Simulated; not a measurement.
# Band structure of 1T-ZnBr₂ bilayer in an electric field

1T-ZnBr₂ bilayer, with a = 3.745 Å in the plane. A PBE calculation by the program (a plane-wave cutoff of 420 eV and 18 × 18 × 1 k-points). The field stands at right angles to the layer. Each panel has its zero at its own valence-band top.

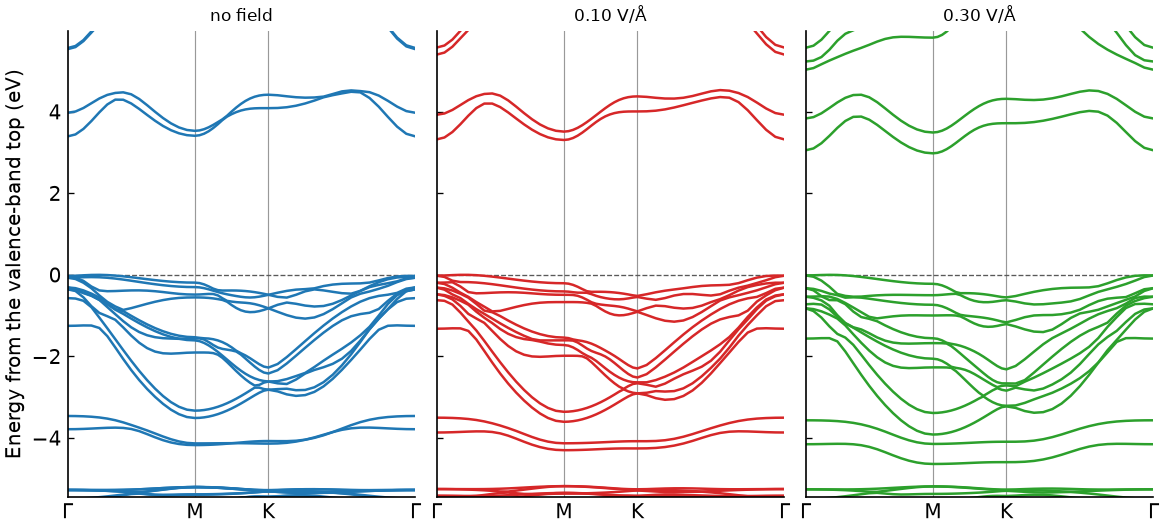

| field | gap on the path (eV) | smallest vertical gap (eV) | valence top | conduction bottom |
| --- | --- | --- | --- | --- |
| no field | 3.39 | 3.42 | between Γ and M (about 25 % of the way from Γ) | Γ |
| 0.10 V/Å | 3.31 | 3.34 | between Γ and M (about 19 % of the way from Γ) | M |
| 0.30 V/Å | 2.98 | 3.07 | between Γ and M (about 19 % of the way from Γ) | M |

The gap on this path is largest with no field, 3.39 eV, and smallest with 0.30 V/Å, 2.98 eV. Gaps from PBE tend to fall short of measured ones, often by a third or more. The run leaves out spin–orbit coupling, which splits some of these bands by up to a few tenths of an eV.

What the underlying runs cost (PBE-D3(BJ), ZnBr2, 6 atoms, k-mesh 18×18×1, cutoff 420 eV), all on 4 threads of AMD EPYC (Zen 3), shared host:

| run | runs | wall time |
| --- | --- | --- |
| SCF, bands and DOS | 1 | 34 s |
| SCF and bands | 2 | 36 to 37 s each |
